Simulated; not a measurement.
System: SnS2 (2H monolayer).

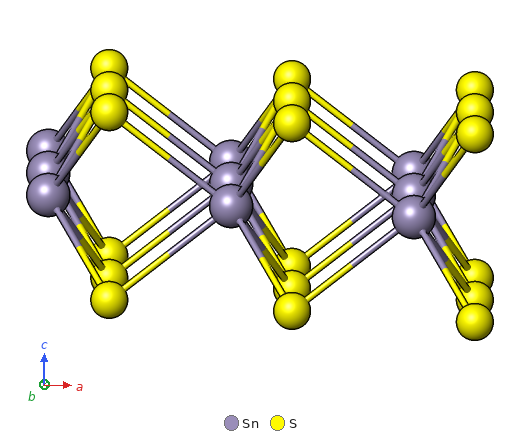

The structure (tin purple, sulfur yellow). 3×3×1 cells are drawn.

The cell holds 3 atoms: 1 Sn and 2 S. Its edges and angles: a = 3.614 Å, b = 3.614 Å, c = 29.700 Å, α = 90.0°, β = 90.0°, γ = 120.0°. Vacuum lies along c.

```xyz
3
Lattice="3.6144 0.0000 0.0000 -1.8072 3.1302 0.0000 0.0000 0.0000 29.7000" Properties=species:S:1:pos:R:3
Sn    0.0000    2.0868   14.8500
S     1.8072    1.0434   16.4658
S     1.8072    1.0434   13.2342
```

The structure was relaxed with PBE. The runs that relaxed it are not among those shown.

Gaps computed with an electronic-structure code without a self-energy: PBE 0.78 eV and PBE0 2.21 eV.

Question: Estimate the G0W0@PBE gap with 6×6×1 mesh, 651 empty bands, screening to 90 eV, PAW set soft_1 files.

About 1.96 eV: on its mesh the run moves the gap from 0.78 eV by +1.18 eV. Among the scalar-relativistic levels given, PBE0 is nearest (+0.25 eV). Bands and cutoff are finite, so the gap is not at the basis limit. The miss can reach some tenths of an eV and take either sign; the mesh is an error of its own. The mesh in the plane is coarse for a sheet; gap and any exciton binding can still move on denser ones. The many-body steps are scalar-relativistic: spin-orbit coupling is not in them.

Run times and hardware (SnS2, 3 atoms, k-mesh 6×6×1, cutoff 420 eV), all on 4 threads of Arm Neoverse V1, shared host:

| run | level | empty bands | screening cutoff | frequencies | wall time |
| --- | --- | --- | --- | --- | --- |
| SCF and bands | PBE | – | – | – | 3.8 s |
| G0W0 | PBE | 651 | 90 eV | contour deformation | 10 min |
| SCF and bands | PBE0 | – | – | – | 48 s |

[Paths, hosts, dates, memory and timing lines, banners, echoed tables and standing remarks are left out of the program output.]

[Logs are printed without paths, hosts, clocks, repeated set-up lines and the standing remarks that a program may print on its own settings, such as how far it seeks lower states.]

[Runs of the session that timed out or met a known fault of the program may be left out.]

[Cells called generated may have been cut or substituted from an entry of the Crystallography Open Database or the Materials Project.]

[Hosts, paths, dates, database ids (printed as entryN), source tags and the programs' standing remarks are cut or masked in the printed files.]
